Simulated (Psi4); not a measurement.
# Run report: VF5, single-point calculation

- system: VF5, SMILES [F][V]([F])([F])([F])[F]
- method: B2PLYP/6-31G*, RKS (Psi4 1.11)

The geometry comes from this level: PBE0-D4/def2-TZVP.

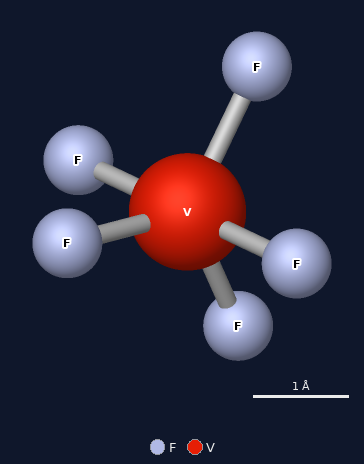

Fig. 1: The structure (ball-and-stick view, seen at a tilt). Sticks mark near contacts.

Input file (job.json):
```
{
  "schema_name": "qcschema_input",
  "schema_version": 1,
  "molecule": {
    "schema_name": "qcschema_molecule",
    "schema_version": 2,
    "symbols": ["F", "V", "F", "F", "F", "F"],
    "geometry": [-1.23036289, -2.35973881, 1.91262961, -1.89e-05, 3.779e-05, 1.89e-05, 2.89398328, -1.3627193, 0.180809, -2.02389668, -0.83966201, -2.33747783, 1.23066524, 2.3590585, -1.91329101, -0.87035116, 2.20302382, 2.15729245],
    "molecular_charge": 0,
    "molecular_multiplicity": 1,
    "fix_symmetry": "c1",
    "fix_com": true,
    "fix_orientation": true
  },
  "driver": "energy",
  "model": {
    "method": "b2plyp",
    "basis": "6-31G*"
  },
  "keywords": {
    "puream": true,
    "e_convergence": 1e-09,
    "d_convergence": 1e-08,
    "scf_type": "pk",
    "dft_radial_points": 99,
    "dft_spherical_points": 590,
    "num_frozen_docc": 10
  }
}
```

Run on 1 thread of Intel Xeon @ 2.50GHz (Skylake/Cascade Lake), 160 GiB of memory available, shared host.

Launch command:
```bash
psi4 --qcschema job.json -n 1 --memory 2200MB
```

Log:
```
Psi4 1.11 release

   => Loading Basis Set <=

    Name: 6-31G*
    Role: ORBITAL
    Keyword: BASIS

         ---------------------------------------------------------
                                   SCF
                              RKS Reference
                        1 Threads,   2098 MiB Core
         ---------------------------------------------------------

  ==> Geometry <==

    Molecular point group: c1
    Full point group: C1

    Geometry (in Bohr), charge = 0, multiplicity = 1:

       Center              X                  Y                   Z               Mass
    ------------   -----------------  -----------------  -----------------  -----------------
         F           -1.230362890000    -2.359738810000     1.912629610000    18.998403162730
         V           -0.000018900000     0.000037790000     0.000018900000    50.943957040000
         F            2.893983280000    -1.362719300000     0.180809000000    18.998403162730
         F           -2.023896680000    -0.839662010000    -2.337477830000    18.998403162730
         F            1.230665240000     2.359058500000    -1.913291010000    18.998403162730
         F           -0.870351160000     2.203023820000     2.157292450000    18.998403162730

  Running in c1 symmetry.

  Rotational constants: A =      0.10290  B =      0.08593  C =      0.08592 [cm^-1]
  Rotational constants: A =   3084.77701  B =   2576.13228  C =   2575.68944 [MHz]
  Nuclear repulsion =  482.341107184706630

  Charge       = 0
  Multiplicity = 1
  Electrons    = 68
  Nalpha       = 34
  Nbeta        = 34

  ==> Algorithm <==

  SCF Algorithm Type is PK.
  DIIS enabled.
  MOM disabled.
  Fractional occupation disabled.
  Guess Type is SAD.
  Energy threshold   = 1.00e-09
  Density threshold  = 1.00e-08
  Integral threshold = 1.00e-12

  ==> Primary Basis <==

  Basis Set: 6-31G*
    Blend: 6-31G*
    Number of shells: 42
    Number of basis functions: 104
    Number of Cartesian functions: 114
    Spherical Harmonics?: true
    Max angular momentum: 3

  ==> DFT Potential <==

   => LibXC <=

    Version 7.1.2

   => Composite Functional: B2PLYP <=

    B2PLYP Double Hybrid Exchange-Correlation Functional

    Deriv               =              1
    GGA                 =           TRUE
    Meta                =          FALSE

    Exchange Hybrid     =           TRUE
    MP2 Hybrid          =           TRUE

   => Exchange Functionals <=

    0.4700     XC_GGA_X_B88

   => Exact (HF) Exchange <=

    0.5300               HF

   => Correlation Functionals <=

    0.7300     XC_GGA_C_LYP

   => MP2 Correlation <=

    0.2700       MP2

   => LibXC Density Thresholds  <==

    XC_GGA_C_LYP:  1.00E-14
    XC_GGA_X_B88:  1.00E-15

   => Molecular Quadrature <=

    Radial Scheme          =       TREUTLER
    Pruning Scheme         =           NONE
    Nuclear Scheme         =       TREUTLER

    Blocking Scheme        =         OCTREE
    BS radius alpha        =              1
    Pruning alpha          =              1
    Radial Points          =             99
    Spherical Points       =            590
    Total Points           =         337617
    Total Blocks           =           2476
    Max Points             =            256
    Max Functions          =            100
    Weights Tolerance      =       1.00E-15

  ==> Integral Setup <==

  Using in-core PK algorithm.
   Calculation information:
      Number of atoms:                   6
      Number of AO shells:              42
      Number of primitives:            118
      Number of atomic orbitals:       114
      Number of basis functions:       104

      Integral cutoff                 1.00e-12
      Number of threads:                 1

  Performing in-core PK
  Using 29817060 doubles for integral storage.
  We computed 347089 shell quartets total.
  Whereas there are 408156 unique shell quartets.

  ==> DiskJK: Disk-Based J/K Matrices <==

    J tasked:                  Yes
    K tasked:                  Yes
    wK tasked:                  No
    Memory [MiB]:              892
    Schwarz Cutoff:          1E-12

  Cached 50.0% of DFT collocation blocks in 0.388 [GiB].

  Minimum eigenvalue in the overlap matrix is 2.3555226066E-02.
  Reciprocal condition number of the overlap matrix is 7.3020106574E-03.
    Using symmetric orthogonalization.

  ==> Pre-Iterations <==

  SCF Guess: Superposition of Atomic Densities via on-the-fly atomic UHF (no occupation information).

   -------------------------
    Irrep   Nso     Nmo
   -------------------------
     A        104     104
   -------------------------
    Total     104     104
   -------------------------

  ==> Iterations <==

                        Total Energy        Delta E     RMS |[F,P]|

   @RKS iter SAD: -1440.35985121320459   -1.44036e+03   0.00000e+00
   @RKS iter   1: -1441.74327886525316   -1.38343e+00   1.10075e-02 DIIS/ADIIS
   @RKS iter   2: -1430.62856757087616    1.11147e+01   5.82133e-02 DIIS/ADIIS
   @RKS iter   3: -1441.71738390632390   -1.10888e+01   1.29477e-02 DIIS/ADIIS
   @RKS iter   4: -1442.23257069806550   -5.15187e-01   2.90086e-03 DIIS/ADIIS
   @RKS iter   5: -1442.25757786198233   -2.50072e-02   1.17116e-03 DIIS/ADIIS
   @RKS iter   6: -1442.26270001095531   -5.12215e-03   1.69213e-04 DIIS/ADIIS
   @RKS iter   7: -1442.26283154495445   -1.31534e-04   2.50091e-05 DIIS
   @RKS iter   8: -1442.26284175958290   -1.02146e-05   1.76784e-05 DIIS
   @RKS iter   9: -1442.26284393849323   -2.17891e-06   1.61144e-06 DIIS
   @RKS iter  10: -1442.26284394793151   -9.43828e-09   1.36055e-06 DIIS
   @RKS iter  11: -1442.26284395492712   -6.99561e-09   2.45662e-07 DIIS
   @RKS iter  12: -1442.26284395525317   -3.26054e-10   4.62125e-08 DIIS
   @RKS iter  13: -1442.26284395526159   -8.41283e-12   2.28372e-08 DIIS
   @RKS iter  14: -1442.26284395526773   -6.13909e-12   2.99918e-09 DIIS
  Energy and wave function converged.

  ==> Post-Iterations <==

   Electrons on quadrature grid:
      Ntotal   =   68.0000053649 ; deviation = 5.365e-06

    Orbital Energies [Eh]
    ---------------------

    Doubly Occupied:

       1A   -199.223611     2A    -25.435797     3A    -25.435747
       4A    -25.435734     5A    -25.397085     6A    -25.397081
       7A    -23.370909     8A    -19.726272     9A    -19.725596
      10A    -19.725595    11A     -3.181386    12A     -2.127208
      13A     -2.127206    14A     -2.123646    15A     -1.397352
      16A     -1.379371    17A     -1.379332    18A     -1.362841
      19A     -1.336847    20A     -0.653015    21A     -0.644040
      22A     -0.644021    23A     -0.632400    24A     -0.632398
      25A     -0.603964    26A     -0.581996    27A     -0.578895
      28A     -0.578887    29A     -0.561178    30A     -0.525116
      31A     -0.525112    32A     -0.523120    33A     -0.513940
      34A     -0.513908

    Virtual:

      35A     -0.161890    36A     -0.161883    37A     -0.125090
      38A     -0.125053    39A     -0.045279    40A      0.037564
      41A      0.063135    42A      0.063144    43A      0.073281
      44A      0.279976    45A      0.323133    46A      0.323192
      47A      0.376742    48A      0.967301    49A      0.967310
      50A      1.061996    51A      1.062018    52A      1.234016
      53A      1.236390    54A      1.236442    55A      1.250000
      56A      1.285295    57A      1.289413    58A      1.289454
      59A      1.320899    60A      1.394003    61A      1.394020
      62A      1.443319    63A      1.443424    64A      1.474110
      65A      1.485483    66A      1.485486    67A      1.517555
      68A      1.567553    69A      1.650275    70A      1.650317
      71A      1.692690    72A      1.692692    73A      1.786587
      74A      1.821016    75A      1.829775    76A      1.883254
      77A      1.883270    78A      1.887092    79A      1.905201
      80A      1.918169    81A      1.918195    82A      1.919344
      83A      1.919356    84A      1.983063    85A      1.983156
      86A      1.997035    87A      1.997306    88A      1.997440
      89A      2.071549    90A      2.071707    91A      2.168450
      92A      2.194231    93A      2.275603    94A      2.275797
      95A      2.403858    96A      2.404094    97A      2.478233
      98A      2.742209    99A      2.742229   100A      2.756227
     101A      2.756237   102A      2.780709   103A      2.784666
     104A      3.651049

    Final Occupation by Irrep:
              A
    DOCC [    34 ]
    NA   [    34 ]
    NB   [    34 ]

  @RKS Final Energy: -1442.26284395526773

   => Energetics <=

    Nuclear Repulsion Energy =            482.3411071847066296
    One-Electron Energy =               -2947.9630332814076610
    Two-Electron Energy =                1069.8825928102205580
    DFT Exchange-Correlation Energy =     -46.5235106687874236
    Empirical Dispersion Energy =           0.0000000000000000
    VV10 Nonlocal Energy =                  0.0000000000000000
    Total Energy =                      -1442.2628439552677264

Computation Completed

Properties will be evaluated at   0.000000,   0.000000,   0.000000 [a0]

Properties computed using the SCF density matrix

 Multipole Moments:

 ------------------------------------------------------------------------------------
     Multipole            Electronic (a.u.)      Nuclear  (a.u.)        Total (a.u.)
 ------------------------------------------------------------------------------------

 L = 1.  Multiply by 2.5417464519 to convert [e a0] to [Debye]
 Dipole X            :          0.0000038           -0.0000946           -0.0000908
 Dipole Y            :         -0.0003131            0.0005290            0.0002158
 Dipole Z            :          0.0000789            0.0000947            0.0001736
 Magnitude           :                                                    0.0002915

 ------------------------------------------------------------------------------------

	total time  =         22 seconds =       0.37 minutes

   => Loading Basis Set <=

    Name: (6-31G* AUX)
    Role: RIFIT
    Keyword: DF_BASIS_MP2

	 --------------------------------------------------------
	                          DF-MP2
	      2nd-Order Density-Fitted Moller-Plesset Theory
	              RMP2 Wavefunction,   1 Threads

	 --------------------------------------------------------

   => Auxiliary Basis Set <=

  Basis Set: (6-31G* AUX)
    Blend: CC-PVDZ-RI + DEF2-QZVPP-RI
    Number of shells: 151
    Number of basis functions: 589
    Number of Cartesian functions: 796
    Spherical Harmonics?: true
    Max angular momentum: 6

	 --------------------------------------------------------
	                 NBF =   104, NAUX =   589
	 --------------------------------------------------------
	   CLASS    FOCC     OCC    AOCC    AVIR     VIR    FVIR
	   PAIRS      10      34      24      70      70       0
	 --------------------------------------------------------

	-----------------------------------------------------------
	 ==================> DF-MP2 Energies <====================
	-----------------------------------------------------------
	 Reference Energy          =   -1442.2628439552677264 [Eh]
	 Singles Energy            =      -0.0000000000000000 [Eh]
	 Same-Spin Energy          =      -0.5590245519991085 [Eh]
	 Opposite-Spin Energy      =      -1.2215781686986842 [Eh]
	 Correlation Energy        =      -1.7806027206977926 [Eh]
	 Total Energy              =   -1444.0434466759654697 [Eh]
	-----------------------------------------------------------
	 ================> DF-SCS-MP2 Energies <==================
	-----------------------------------------------------------
	 SCS Same-Spin Scale       =       0.3333333333333333 [-]
	 SCS Opposite-Spin Scale   =       1.2000000000000000 [-]
	 SCS Same-Spin Energy      =      -0.1863415173330362 [Eh]
	 SCS Opposite-Spin Energy  =      -1.4658938024384209 [Eh]
	 SCS Correlation Energy    =      -1.6522353197714570 [Eh]
	 SCS Total Energy          =   -1443.9150792750392611 [Eh]
	-----------------------------------------------------------

    B2PLYP Energy Summary
    ---------------------
    DFT Reference Energy                  = -1442.2628439552677264
    Scaled MP2 Correlation                =    -0.4807627345884040
    @Final double-hybrid DFT total energy = -1442.7436066898560512

	total time  =          1 seconds =       0.02 minutes

    Psi4 run time: 0:00:22.40
```

File result.json:
```
{
 "driver": "energy",
 "model": {
  "method": "b2plyp",
  "basis": "6-31G*"
 },
 "success": true,
 "return_result": -1442.743606689856,
 "properties": {
  "calcinfo_nbasis": 104,
  "calcinfo_nmo": 104,
  "calcinfo_nalpha": 34,
  "calcinfo_nbeta": 34,
  "calcinfo_natom": 6,
  "nuclear_repulsion_energy": 482.34110718470663,
  "return_energy": -1442.743606689856,
  "scf_one_electron_energy": -2947.9630332814077,
  "scf_two_electron_energy": 1069.8825928102206,
  "scf_xc_energy": -46.523510668787424,
  "scf_dipole_moment": [-9.080141352768578e-05, 0.00021583402709390853, 0.0001735553781767596],
  "scf_total_energy": -1442.2628439552677,
  "scf_iterations": 14
 }
}
```

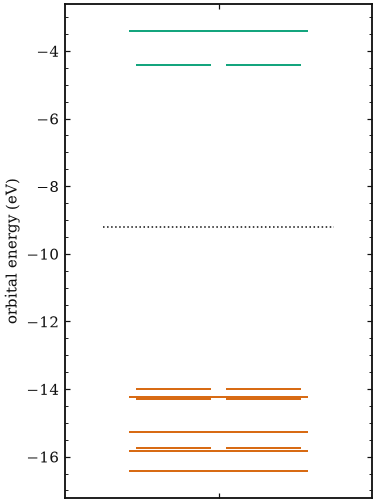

Fig. 2: Orbital energies near the frontier; the dotted line parts filled from empty levels, and levels within 0.02 eV of each other stand side by side. Highest filled −13.98 eV, lowest empty −4.41 eV, 9.57 eV apart.

Summary:

| quantity | value |
| --- | --- |
| outcome | converged |
| total energy | −1442.743607 hartree |
| SCF energy | −1442.262844 hartree |
| basis functions | 104 |
| HOMO | −13.98 eV |
| LUMO | −4.41 eV |
| wall time | 24 s |
| peak memory | 0.87 GiB |
